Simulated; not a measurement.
# CrI3 monolayer in a perpendicular field

Wanted: the out-of-plane response of the CrI3 monolayer. A positive field points along +c.

Program: an electronic-structure code. Level of theory: plane-wave DFT, PBE-D3(BJ), built-in PAW. Results are calculated unless marked as measured.

**1. Starting point**

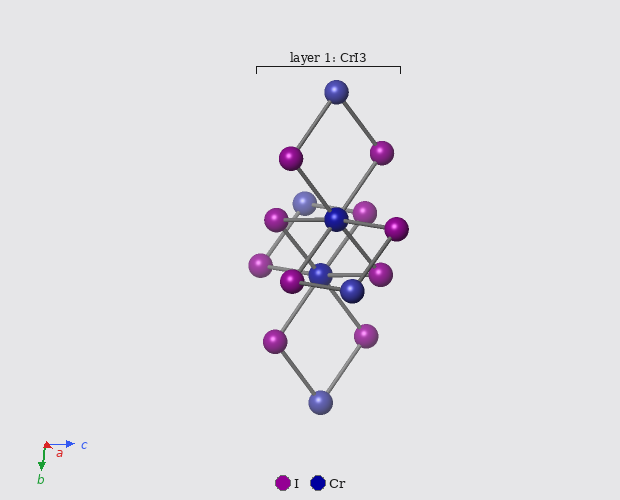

The starting structure, seen from the side, with the c axis across the page (iodine purple, chromium blue). Some periodic images of atoms are drawn too.

The cell holds 8 atoms: 6 I and 2 Cr. Cell: a = 6.907 Å, b = 6.907 Å, c = 37.249 Å, α = 90.0°, β = 90.0°, γ = 120.0°. Vacuum lies along c.

**2. Relaxation**

The starting cell is a guess, so the in-plane lattice and the atoms are relaxed first, with the slab cut off from its images along the normal.

Contents of input.yaml:

```yaml
crystal:
  lattice:
    - [6.90675, 0.0, 0.0]
    - [-3.453375, 5.9814209576, 0.0]
    - [0.0, 0.0, 37.2494780018]
  atoms:
    - { symbol: I, position: [0.64, 0.0, 0.4577245351] }
    - { symbol: I, position: [0.0, 0.64, 0.4577245351] }
    - { symbol: I, position: [0.36, 0.36, 0.4577245351] }
    - { symbol: Cr, position: [0.3333333333, 0.6666666667, 0.5], spin: 3.0 }
    - { symbol: Cr, position: [0.6666666667, 0.3333333333, 0.5], spin: 3.0 }
    - { symbol: I, position: [0.36, 0.0, 0.5422754649] }
    - { symbol: I, position: [0.0, 0.36, 0.5422754649] }
    - { symbol: I, position: [0.64, 0.64, 0.5422754649] }
  periodic: [true, true, false]
magnetization:
  spin_polarized: true
kpoints:
  mp_grid: { grid: [6, 6, 1] }
hamiltonian:
  xc: pbe
  dispersion: d3bj
scf:
  occupations: { method: fermi_dirac, width: 0.05 }
  convergence: { dr2_threshold: 1.0e-09 }
relax:
  f_tol: 0.004
  max_steps: 90
  cell: {}
output:
  write_potential: true
  write_density: true
  volumetric_format: npy
```

On the command line:

```console
dft run input.yaml --threads 4 --pin off --max-ram 12288MiB --backend cpu --events-out ev --progress --plain --runs-dir out
```

Numbers of over 12 decimals in the logs are rounded to 6 here.

Output:

```text
Warning: relax.cell: scf.convergence.dr2_threshold = 1e-9 eV is looser than the 4.62671727011e-10 eV advised for a relaxation that steers and ends on the stress (1e-10 eV for each atom of the cell: 8, times the square of relax.cell.stress_2d_tol = 0.05 N/m over 13.1 Å (the atoms' height at the walk's start and 5 Å past either face), 3.802e-2 GPa, over a crystal's default 0.05). What an SCF threshold leaves in a stress goes as its square root, and in the free energy as the threshold itself, and one threshold admits the most on a small cell: [figures from the program's tests cut] Set scf.convergence.dr2_threshold to 4.62671727011e-10 eV or tighter. [rest of the remark cut]
Engine: dft, aarch64-unknown-linux-gnu
Pseudopotentials: kind: paw
Pseudopotential: I, paw, valence charge 17, recommended cutoff 420 eV (normal), I.paw
Pseudopotential: Cr, paw, valence charge 14, recommended cutoff 420 eV (normal), Cr.paw
Functional definition: PBE
  parameter kappa = 0.804
  parameter beta = 0.066725
  exchange = pbe_x(kappa = kappa, mu = beta*pi^2/3)
  correlation = pbe_c(beta = beta)
Crystal: 8 atoms, lattice volume = 1538.857 Å³
Basis set: ecut = 420 eV, 30125 PW (Γ), exchange–correlation on 96×96×500 points (8 copies of the dense FFT grid, shifted against one another)
Bands: 82, of which v1, the nominal top of the filled ones, is band 65 counted from 1 (64 counted from 0)
Symmetry: 12 space group operations
Space group: P-31m (ITA 162), of the structure as read, at distance tolerance 1.2e-4 Å
Magnetic group: BNS 162.73 (UNI 1303), of the structure as read, at distance tolerance 1.2e-4 Å
k-points: 7 of 36
Non-local potential: I, projectors of the file, l = 0: 2, l = 1: 2, l = 2: 2, l = 3: 2
Non-local potential: Cr, projectors of the file, l = 0: 3, l = 1: 2, l = 2: 3, l = 3: 1
PAW form: soft (Blöchl's): semilocal exchange-correlation on the pseudo side does not see the compensation charge
PAW one-centre angular grid: I, 590 points (default); XC on 64 Gauss nodes
PAW one-centre angular grid: Cr, 590 points (default); XC on 64 Gauss nodes
Initial density: superposition of atomic densities (neutral atoms: chi_scale 0, normalization atom)
Starting moments: Σ|m| = 6 μB on 2 of 8 sites
Initial wavefunctions: pseudopotential atomic-orbital guess
Functional: x = pbe(κ = 0.804, μ = 0.219515), c = pbe(β = 0.066725)
SCF iter   1: F=—  HF=-51839.195083 eV  |F-HF|=—  |Δ(HF+E_count)|=         —  Δρ=1.27e-2 (↑1.26e-2 ↓1.27e-2)  dr2=9.88e0  dr2_m=2.97e-1  M=6.000 μB ∫|m|=6.548 μB  β_m=0.30  ethr=3.10e-3  ⟨swp⟩=15.2  Hψ=6958  notcnv=0  defer=16
Mixer restart at iter 1: flushing history
preconditioner: auto → Resta (q_TF=auto, 1.807 Å⁻¹)  ε∞=1.6  [insulator: Δε(μ)=1.212 eV  Ē_g=8.896 eV  σ=0.050 eV  W_gap=1.00  n_scr=122 (ndim 8)  ℏωp=7.0 eV  f_vac=0.802  D(μ)=0.00/eV (n_scr^D=0)  ε∞_Penn≈1.6  vacuum switching on, ρ_ref=5.7e-3 e/Å³]
spin=Collinear: Resta preconditioning applied to the charge; magnetization (m = ρ↑ − ρ↓) channel mixes plain (no charge-response kernel on spin).
SCF iter   2: F=—  HF=-51838.565051 eV  |F-HF|=—  |Δ(HF+E_count)|=   6.30e-1  Δρ=8.28e-3 (↑8.28e-3 ↓4.77e-3)  dr2=7.42e-1  dr2_m=4.69e-1  M=6.000 μB ∫|m|=6.817 μB  β_m=0.30  ethr=3.10e-3  ⟨swp⟩=5.0  Hψ=2980  notcnv=0  defer=91
SCF iter   3: F=—  HF=-51838.435263 eV  |F-HF|=—  |Δ(HF+E_count)|=   1.30e-1  Δρ=4.90e-3 (↑4.90e-3 ↓4.43e-3)  dr2=2.06e-1  dr2_m=2.33e-1  M=6.000 μB ∫|m|=6.845 μB  β_m=0.54  ethr=5.71e-4  ⟨swp⟩=4.3  Hψ=2031  notcnv=0  defer=100
SCF iter   4: F=—  HF=-51838.521521 eV  |F-HF|=—  |Δ(HF+E_count)|=         —  Δρ=2.43e-3 (↑2.43e-3 ↓1.73e-3)  dr2=1.52e-1  dr2_m=4.89e-2  M=6.000 μB ∫|m|=7.139 μB  β_m=0.54  ethr=1.58e-4  ⟨swp⟩=3.6  Hψ=2533  notcnv=0  defer=100
SCF iter   5: F=—  HF=-51838.493615 eV  |F-HF|=—  |Δ(HF+E_count)|=   2.79e-2  Δρ=8.74e-4 (↑8.74e-4 ↓3.20e-4)  dr2=1.44e-2  dr2_m=4.39e-3  M=6.000 μB ∫|m|=7.171 μB  β_m=0.64  ethr=1.17e-4  ⟨swp⟩=3.9  Hψ=2073  notcnv=0  defer=98
SCF iter   6: F=—  HF=-51838.491331 eV  |F-HF|=—  |Δ(HF+E_count)|=   2.28e-3  Δρ=1.54e-4 (↑1.54e-4 ↓9.58e-5)  dr2=7.82e-4  dr2_m=1.75e-4  M=6.000 μB ∫|m|=7.180 μB  β_m=0.59  ethr=1.11e-5  ⟨swp⟩=2.9  Hψ=1924  notcnv=0  defer=98
SCF iter   7: F=—  HF=-51838.491174 eV  |F-HF|=—  |Δ(HF+E_count)|=   1.57e-4  Δρ=3.43e-5 (↑2.42e-5 ↓3.43e-5)  dr2=5.58e-6  dr2_m=1.11e-5  M=6.000 μB ∫|m|=7.184 μB  β_m=0.69  ethr=6.02e-7  ⟨swp⟩=4.0  Hψ=2559  notcnv=0  defer=98
SCF iter   8: F=—  HF=-51838.491175 eV  |F-HF|=—  |Δ(HF+E_count)|=   7.83e-7  Δρ=7.51e-6 (↑7.51e-6 ↓4.50e-6)  dr2=7.98e-7  dr2_m=4.56e-7  M=6.000 μB ∫|m|=7.188 μB  β_m=0.69  ethr=4.29e-9  ⟨swp⟩=3.6  Hψ=2121  notcnv=0  defer=98
SCF iter   9: F=—  HF=-51838.491176 eV  |F-HF|=—  |Δ(HF+E_count)|=   8.44e-7  Δρ=2.19e-6 (↑2.19e-6 ↓2.10e-6)  dr2=9.13e-8  dr2_m=5.51e-8  M=6.000 μB ∫|m|=7.189 μB  β_m=0.79  ethr=6.14e-10  ⟨swp⟩=4.0  Hψ=2677  notcnv=0  defer=98
SCF iter  10: F=—  HF=-51838.491176 eV  |F-HF|=—  |Δ(HF+E_count)|=   2.16e-7  Δρ=7.00e-7 (↑6.10e-7 ↓7.00e-7)  dr2=1.81e-8  dr2_m=3.21e-9  M=6.000 μB ∫|m|=7.189 μB  β_m=0.77  ethr=7.02e-11  ⟨swp⟩=3.1  Hψ=2400  notcnv=0  defer=98
SCF iter  11: F=—  HF=-51838.491176 eV  |F-HF|=—  |Δ(HF+E_count)|=   7.71e-9  Δρ=1.69e-7 (↑1.69e-7 ↓1.51e-7)  dr2=3.64e-10  dr2_m=3.08e-10  M=6.000 μB ∫|m|=7.189 μB  β_m=0.86  ethr=1.39e-11  ⟨swp⟩=4.0  Hψ=2664  notcnv=0  defer=98
SCF iter  12: F=-51838.491176 eV  HF=-51838.491176 eV  |F-HF|=8.73e-11  |Δ(HF+E_count)|=   4.43e-9  Δρ=2.24e-8 (↑2.24e-8 ↓1.55e-8)  dr2=1.19e-11  dr2_m=2.45e-12  M=6.000 μB ∫|m|=7.189 μB  ethr=1.00e-12  ⟨swp⟩=7.9  Hψ=6627  notcnv=0
SCF 1 converged in 12 iterations: F = -51838.491176 eV  dr2 = 1.19e-11
  greatest PAW one-centre occupation: 1.000 electrons in one spin orbital (limit 2), on the Cr atom at site 4 (counted from 0), in its partial waves of l = 0
relax step   1: F+E_penalty+E_count = -51838.49117606 eV  Δ(F+E_penalty+E_count) = +0.000e0 eV  max|allowed force component| = 1.051e-1 eV/Å  Δτ_max = 0.0000 Å  P = -0.165 N/m  Ω = 1538.857 Å³  fix = [c, alpha, beta]  reactions: c -0.000 N/m  (12 SCF iters, accepted)
Crystal: 8 atoms, lattice volume = 1522.357 Å³
Basis set: ecut = 420 eV, 29837 PW (Γ), exchange–correlation on 96×96×500 points (8 copies of the dense FFT grid, shifted against one another)
Initial density: handed on by an earlier stage of this run
Starting moments: Σ|m| = 6 μB on 2 of 8 sites; this step starts from the density that it was given
Initial wavefunctions: those handed on with the density
iter 1 solved again at ethr=2.42e-5 eV; its pass at ethr=3.10e-3 eV (dr2=3.14e-2 eV) is discarded
[...]
SCF iter   1: F=—  HF=-51838.516925 eV  |F-HF|=—  |Δ(HF+E_count)|=         —  Δρ=4.70e-6 (↑3.81e-6 ↓4.70e-6)  dr2=2.40e-7  dr2_m=4.60e-8  M=6.000 μB ∫|m|=7.166 μB  β_m=0.65  ethr=1.31e-6  ⟨swp⟩=7.5  Hψ=10761  notcnv=0  defer=6
eigensolver tolerance schedule: the retry pair's looser diagonalisation over-reported the residual by 7111.21 of it (diagonalisation noise at an unbounded share of the residual, at the tolerance the schedule requests for it); recorded, not acted on — ethr = c·dr2/N_el stays at c = 1.0e-1
preconditioner: auto → Resta (q_TF=auto, 1.813 Å⁻¹)  ε∞=1.7  [insulator: Δε(μ)=1.283 eV  Ē_g=8.679 eV  σ=0.050 eV  W_gap=1.00  n_scr=122 (ndim 8)  ℏωp=7.0 eV  f_vac=0.805  D(μ)=0.00/eV (n_scr^D=0)  ε∞_Penn≈1.7  vacuum switching on, ρ_ref=5.5e-3 e/Å³]
spin=Collinear: Resta preconditioning applied to the charge; magnetization (m = ρ↑ − ρ↓) channel mixes plain (no charge-response kernel on spin).
SCF iter   2: F=—  HF=-51838.516665 eV  |F-HF|=—  |Δ(HF+E_count)|=   2.60e-4  Δρ=2.14e-6 (↑2.14e-6 ↓1.70e-6)  dr2=9.20e-8  dr2_m=9.63e-9  M=6.000 μB ∫|m|=7.166 μB  β_m=0.47  ethr=1.85e-10  ⟨swp⟩=5.9  Hψ=3938  notcnv=0  defer=1
SCF iter   3: F=—  HF=-51838.516665 eV  |F-HF|=—  |Δ(HF+E_count)|=   2.52e-9  Δρ=9.56e-7 (↑8.09e-7 ↓9.56e-7)  dr2=1.29e-8  dr2_m=1.66e-9  M=6.000 μB ∫|m|=7.166 μB  β_m=0.62  ethr=7.08e-11  ⟨swp⟩=2.7  Hψ=2141  notcnv=0  defer=1
SCF iter   4: F=—  HF=-51838.516665 eV  |F-HF|=—  |Δ(HF+E_count)|=   1.02e-8  Δρ=4.27e-7 (↑4.27e-7 ↓2.08e-7)  dr2=4.24e-9  dr2_m=3.72e-10  M=6.000 μB ∫|m|=7.166 μB  β_m=0.57  ethr=9.90e-12  ⟨swp⟩=3.4  Hψ=2367  notcnv=0  defer=1
SCF iter   5: F=—  HF=-51838.516665 eV  |F-HF|=—  |Δ(HF+E_count)|=   1.96e-9  Δρ=9.26e-8 (↑9.26e-8 ↓3.76e-8)  dr2=1.13e-10  dr2_m=2.15e-11  M=6.000 μB ∫|m|=7.166 μB  β_m=0.63  ethr=3.26e-12  ⟨swp⟩=3.0  Hψ=2387  notcnv=0  defer=1
SCF iter   6: F=—  HF=-51838.516665 eV  |F-HF|=—  |Δ(HF+E_count)|=  2.40e-10  Δρ=4.17e-8 (↑4.17e-8 ↓2.59e-8)  dr2=1.35e-10  dr2_m=1.99e-12  M=6.000 μB ∫|m|=7.166 μB  β_m=0.62  ethr=1.00e-12  ⟨swp⟩=2.0  Hψ=1539  notcnv=0  defer=1
iter 7 met the thresholds in force, and the SCF goes on: an eigenvalue changes by 0.07 meV, over its tolerance of 0.05 meV (output.eigenvalues, Limitations)
SCF iter   7: F=-51838.516665 eV  HF=-51838.516665 eV  |F-HF|=5.82e-11  |Δ(HF+E_count)|=  2.55e-10  Δρ=5.52e-8 (↑5.52e-8 ↓4.53e-8)  dr2=2.65e-10  dr2_m=1.14e-12  M=6.000 μB ∫|m|=7.166 μB  β_m=0.72  ethr=1.00e-12  ⟨swp⟩=21.9  Hψ=7920  notcnv=0
SCF iter   8: F=-51838.516665 eV  HF=-51838.516665 eV  |F-HF|=3.06e-10  |Δ(HF+E_count)|=  1.82e-10  Δρ=6.86e-9 (↑6.51e-9 ↓6.86e-9)  dr2=3.85e-12  dr2_m=2.40e-14  M=6.000 μB ∫|m|=7.166 μB  ethr=1.00e-12  ⟨swp⟩=6.4  Hψ=5131  notcnv=0
SCF 6 converged in 8 iterations: F = -51838.516665 eV  dr2 = 3.85e-12
relax step   6: F+E_penalty+E_count = -51838.51666505 eV  Δ(F+E_penalty+E_count) = +7.638e-4 eV  max|allowed force component| = 8.816e-4 eV/Å  Δτ_max = 0.0000 Å  P = -0.005 N/m  Ω = 1507.996 Å³  fix = [c, alpha, beta]  reactions: c -0.000 N/m  stress off target by 5.20e-3 N/m on what of the cell is left free  SCF on the basis re-selected at this cell (its energy is not comparable with the rows above)  (8 SCF iters)
basis re-selected at this cell: Δ(F+E_penalty+E_count) = +7.638e-4 eV, ΔP = -0.000 N/m vs the last step (what re-selecting the basis moved, of the pressure what is left beyond the Pulay correction that the steps carried, after the strain that the cell walked since its last selection, with what the two solves' SCF thresholds leave and, on support functions, any second-order correction that the steps lacked; it is no m [...]
WARN: The output density's exchange-correlation potential varies sharply where the density is thin. Do not read a vacuum level from v_tot or v_xc, or from such a field of the output density. On a cell that repeats whose density bears no net charge and no dipole along the vacuum's axis use v_es (v_loc + v_h of the components); under efield.dipole_correction with no amplitude use v_es + v_field, which holds any externa [...]
SCF converged after 8 iterations
an eigenvalue changed by more than its tolerance at an iteration that met the thresholds in force, so the SCF went on 1 time: the last check found none over its tolerance
Magnetization: 6.0000 μB (68.0000 up, 62.0000 down)
Absolute magnetization: 7.1683 μB (∫|ρ↑−ρ↓|, with the PAW one-centre terms)
Spin contamination: 0.1954 ħ² per cell (⟨S²⟩ above its minimum at these occupations)
Per-site moments (μB) at R_I (Å): [(-0.049794, 1.120049), (-0.049794, 1.120049), (-0.049794, 1.120049), (2.927242, 1.120049), (2.927242, 1.120049), (-0.049794, 1.120049), (-0.049794, 1.120049), (-0.049794, 1.120049)]
Free energy (F): -51838.516665 eV
Harris-Foulkes:  -51838.516665 eV  (|F-HF|=3.06e-10)
Internal energy: -51838.516662 eV  (E = F + TS)
E sigma→0 (E₀):  -51838.516664 eV
Entropy (-TS):   -0.000003 eV (-0.000 meV/atom)
Fermi energy:    -5.042592 eV
--- Per-component energies (eV) ---
  E_band       = -4421.626055
  E_kinetic    = 1813.425040
  E_local      = -303418.255080  (includes V_loc(G=0)·N_el)
  E_nonlocal   = -379.693537
  E_hartree    = 150834.098612
  E_xc         = -1043.037366
  E_vxc        = -1121.387129  (∫ρ·V_xc dr)
  E_paw        = -31292.540269  (= ΣΔE_a)
  E_vpaw       = -2983.912761  (= ΣTr[D̂ρ^β])
  E_aug_tail   = 0.000606  (compensation charges beyond the density's cutoff)
  E_ewald      = 131649.641160
  E_disp       = -2.155830  (pairwise vdW)
  E_smearing   = -0.000003  (= −TS)
  E_closure    = 0.000000  (closes the sum)
  Σ components = -51838.516665   (vs F -51838.516665, Δ=0.00e0)
--- Forces (eV/Å), atoms counted from 1 ---
  atom   1  I      0.00088156     0.00000000     0.00066311
  atom   2  I     -0.00044078     0.00076346     0.00066311
  atom   3  I     -0.00044078    -0.00076346     0.00066311
  atom   4  Cr     0.00000000     0.00000000     0.00000000
  atom   5  Cr     0.00000000    -0.00000000     0.00000000
  atom   6  I     -0.00088156     0.00000000    -0.00066311
  atom   7  I      0.00044078    -0.00076346    -0.00066311
  atom   8  I      0.00044078     0.00076346    -0.00066311
  max |Σ_I F_I| component: 9.22e-19 eV/Å
--- 2D stress c σ (N/m, compression-positive) ---
       -0.005204       0.000000       0.000000
       -0.000000      -0.005204       0.000000
        0.000000       0.000000      -0.000000
  P = ½ c Tr σ = -0.0052 N/m
--- Band table (eV; the first three rows and the last of 14) ---
  k-point 0 ↑: bands = [... 61 lower, -6.3574, -6.3574, -6.3430, -6.1645, -6.1645, -5.6817, -5.6817, -4.3798, ... 13 higher]
  k-point 1 ↑: bands = [... 61 lower, -6.5693, -6.4010, -6.2815, -6.1590, -6.1490, -5.8247, -5.6738, -4.3767, ... 13 higher]
  k-point 2 ↑: bands = [... 61 lower, -6.4578, -6.3834, -6.2513, -6.1769, -6.1267, -5.9637, -5.7115, -4.3612, ... 13 higher]
  k-point 6 ↓: bands = [... 61 lower, -6.3229, -3.8154, -3.8154, -3.6864, -3.5486, -3.3391, -3.3391, -2.9847, ... 13 higher]
  the weakly bound empty levels are not read free of the cell's end (no_gap_told)
--- Relaxed structure (5 steps of the walk, 4 accepted, 1 SCFs on fresh bases) ---
  F+E_penalty+E_count = -51838.51666505 eV   max|allowed force component| = 8.816e-4 eV/Å   (the final SCF, on the basis selected at the relaxed cell)
  cell:  # Å, volume = 1507.9956 Å³
    - [6.837142, 0, 0]
    - [-3.418571, 5.921139, 0]
    - [0, 0, 37.2494780018]
  atoms:
    - { symbol: I, position: [0.648620, -3.6252328006073137e-19, 0.458026] }
    - { symbol: I, position: [5.551115123125783e-17, 0.648620, 0.458026] }
    - { symbol: I, position: [0.351380, 0.351380, 0.458026] }
    - { symbol: Cr, position: [0.333333, 0.666667, 0.5] }
    - { symbol: Cr, position: [0.666667, 0.333333, 0.5] }
    - { symbol: I, position: [0.351380, -3.625232800607314e-19, 0.541974] }
    - { symbol: I, position: [-5.551115123125783e-17, 0.351380, 0.541974] }
    - { symbol: I, position: [0.648620, 0.648620, 0.541974] }
```

Elapsed: 3.3 min, on 4 threads of Arm Neoverse V2, shared host; peak memory 3.7 GiB; 13 min of CPU time.

Relaxation path:

```csv
step,energy less that of the first step (eV),largest force component (eV/Å),volume (Å³)
1,0.0000,0.1051,1538.86
2,0.0416,0.2205,1522.36
3,-0.0238,0.0078,1521.74
4,-0.0259,0.0083,1511.16
5,-0.0263,0.0009,1508.00
6*,-0.0255,0.0009,1508.00
```

Relaxation steps marked * repeat the geometry before them on a plane-wave basis chosen anew for their cell, so energy and pressure can jump there. Relaxation step 2 was tried and not accepted.

Forces are held to the 12 operations that the run works with; a distortion that breaks them can't arise in this run.

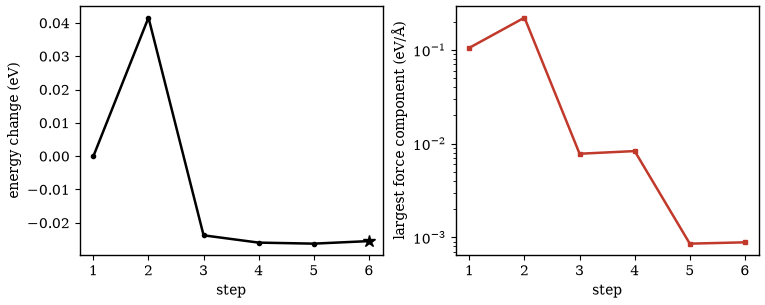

Energy and largest force along the relaxation. Stars mark steps on a basis chosen anew.

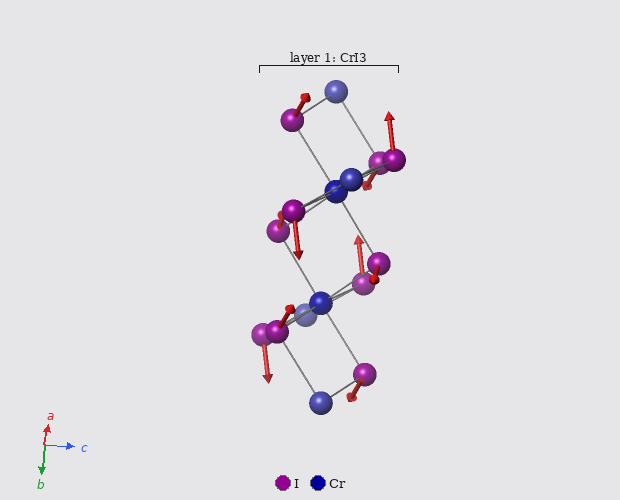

Displacements in the relaxation, exaggerated, measured against the changing cell; the longest in the cell stands for 0.06 Å. Some periodic images of atoms are drawn too.

```csv
cell as run,before,after,change
a (Å),6.907,6.837,-1.0 %
b (Å),6.907,6.837,-1.0 %
```

The atoms that moved most (Å, along periodic axes as changes of fractional coordinates times the final cell, across vacuum about the mean position):

```csv
atom,dx,dy,dz,length
I3,-0.029,-0.051,0.011,0.060
I7,0.029,-0.051,-0.011,0.060
I6,-0.059,0.000,-0.011,0.060
I8,0.029,0.051,-0.011,0.060
I2,-0.029,0.051,0.011,0.060
I1,0.059,0.000,0.011,0.060
```

Final coordinates:

```cif
data_structure
_symmetry_space_group_name_H-M 'P 1'
_symmetry_Int_Tables_number 1
_cell_length_a 6.8371
_cell_length_b 6.8371
_cell_length_c 37.2495
_cell_angle_alpha 90.000
_cell_angle_beta 90.000
_cell_angle_gamma 120.000
_cell_volume 1508.00
loop_
_atom_site_label
_atom_site_type_symbol
_atom_site_fract_x
_atom_site_fract_y
_atom_site_fract_z
_atom_site_occupancy
I1 I 0.64862 0.00000 0.45803 1
I2 I 0.00000 0.64862 0.45803 1
I3 I 0.35138 0.35138 0.45803 1
Cr4 Cr 0.33333 0.66667 0.50000 1
Cr5 Cr 0.66667 0.33333 0.50000 1
I6 I 0.35138 0.00000 0.54197 1
I7 I 0.00000 0.35138 0.54197 1
I8 I 0.64862 0.64862 0.54197 1
```

Numbers from this step:

| Item | Value |
| --- | --- |
| total moment | 6.000 μB |
| site moments | -0.04979, -0.04979, -0.04979, 2.927, 2.927, -0.04979, -0.04979, -0.04979 μB |

Site moment by atom:

```csv
atom,site moment (μB)
I1,-0.05
I2,-0.05
I3,-0.05
Cr4,2.93
Cr5,2.93
I6,-0.05
I7,-0.05
I8,-0.05
```

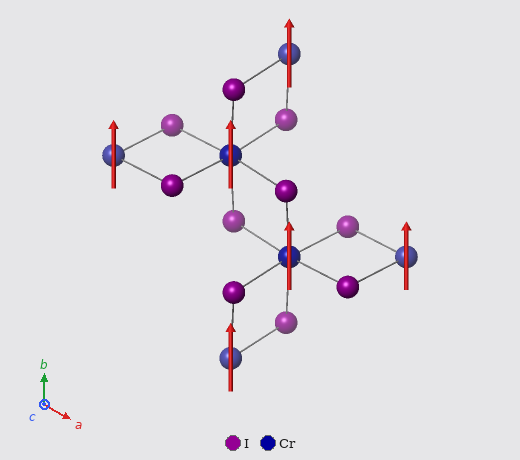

Site moment as arrows, the longest 2.93 μB. Up and down stand for the sign. Arrows give size and sign along the axis of quantisation, drawn up and down the page. Some periodic images of atoms are drawn too.

The lattice constant a goes from 6.907 to 6.837 Å.

(Continued in part 2 of 3.)

[Logs are printed without paths, hosts, clocks, repeated set-up lines and the standing remarks that a program may print on its own settings, such as how far it seeks lower states.]

[Hosts, paths, dates, database ids (printed as entryN), source tags and the programs' standing remarks are cut or masked in the printed files.]

[Maps of the electrostatic potential energy from the program leave out the sawtooth potential of an applied field or a dipole correction, so their vacuum need not be flat; planar profiles and work functions include it.]
